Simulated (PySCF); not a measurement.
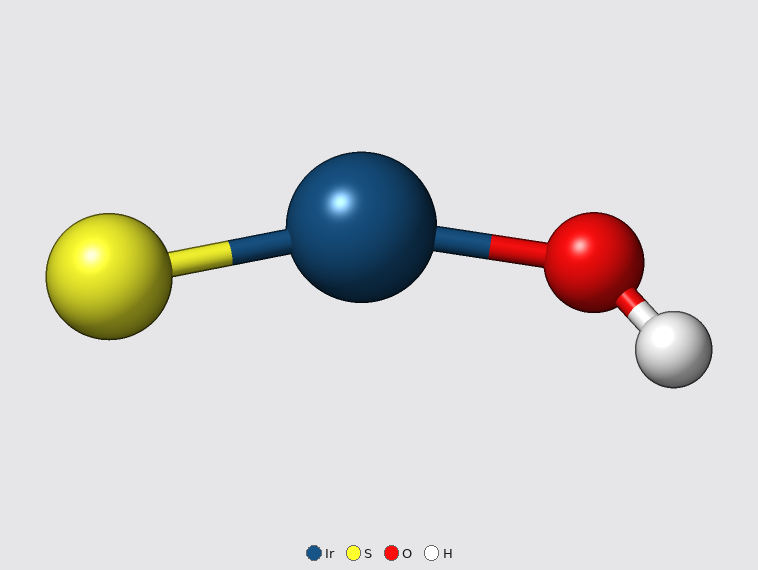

The species is neutral and a spin singlet. Computed geometry: PBE0/def2-SVP with core potentials optimisation. Properties computed with RKS-based PBE0, Ir def2-SVP with ECP60, S def2-SVP, O def2-SVP, H def2-SVP; scalar-relativistic core potentials; density fitting (PySCF 2.14.0).

What does the calculation give?

The species is HIrOS.
- dipole moment: 1.92 D
- HOMO energy (Kohn–Sham orbital): −7.13 eV
- LUMO energy (Kohn–Sham orbital): −3.85 eV
- HOMO–LUMO gap: 3.29 eV
- mean static polarisability: 54.6 bohr³

The search tried a few shapes and spins; others may lie lower.

Time and hardware: the PySCF run behind this (4 atoms in its input) took 18 s of wall time on 4 threads (processor not recorded).
